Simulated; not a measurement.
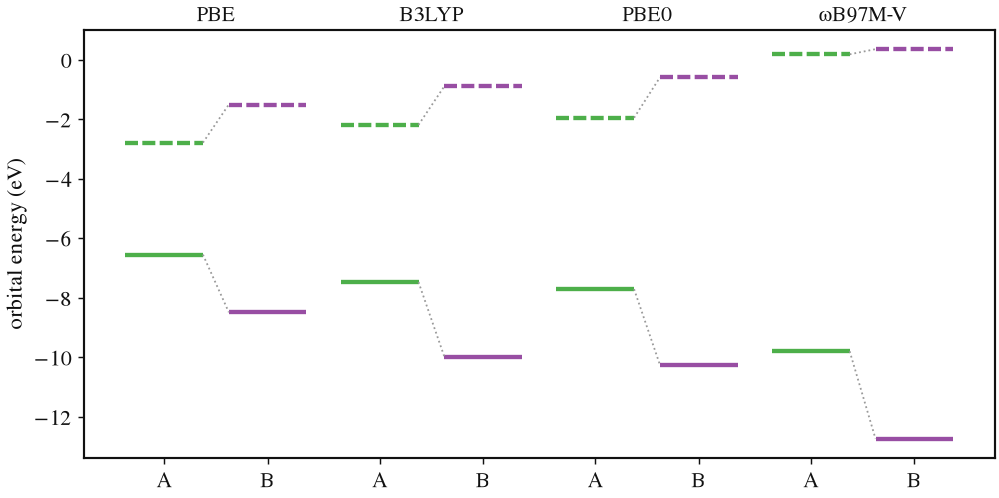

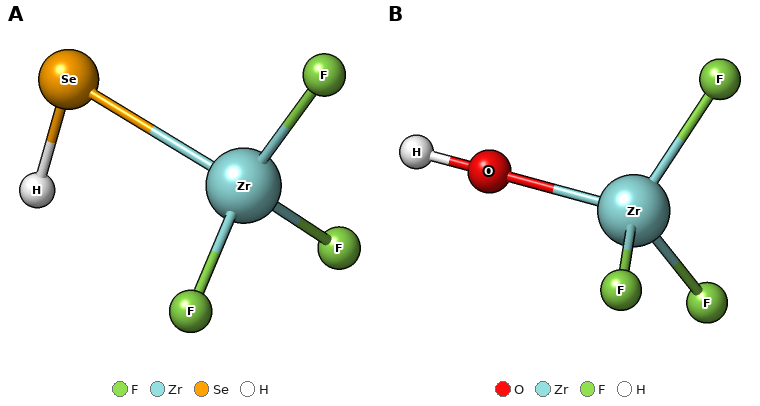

One change: A, ZrHSeF₃ (SMILES [F][Zr]([F])([F])[SeH]), becomes B, ZrHOF₃ (SMILES [OH][Zr]([F])([F])[F]). SeH on Zr is replaced by OH. HOMO (solid) and LUMO (dashed) computed in def2-TZVPP at PBE0-D4/def2-TZVP geometries, both minima by their frequencies, gas phase. Empty levels above zero depend strongly on the basis.

### What does the change do to HOMO and LUMO?

PBE: the HOMO falls by 1.94 eV, the LUMO rises by 1.28 eV, and the separation goes from 3.76 to 6.98 eV. B3LYP: the HOMO falls by 2.51 eV, the LUMO rises by 1.30 eV, and the separation goes from 5.28 to 9.09 eV. PBE0: the HOMO falls by 2.55 eV, the LUMO rises by 1.36 eV, and the separation goes from 5.76 to 9.66 eV. ωB97M-V: the HOMO falls by 2.94 eV, the LUMO rises by 0.17 eV, and the separation goes from 9.98 to 13.09 eV.

### Do the functionals agree on the effect?

They agree on the direction for both levels; the HOMO shift lies between −2.94 and −1.94 eV and the LUMO shift between 0.17 and 1.36 eV, while the separations themselves differ by up to 6.2 eV between functionals.

Known limits of this run: core potentials past krypton.
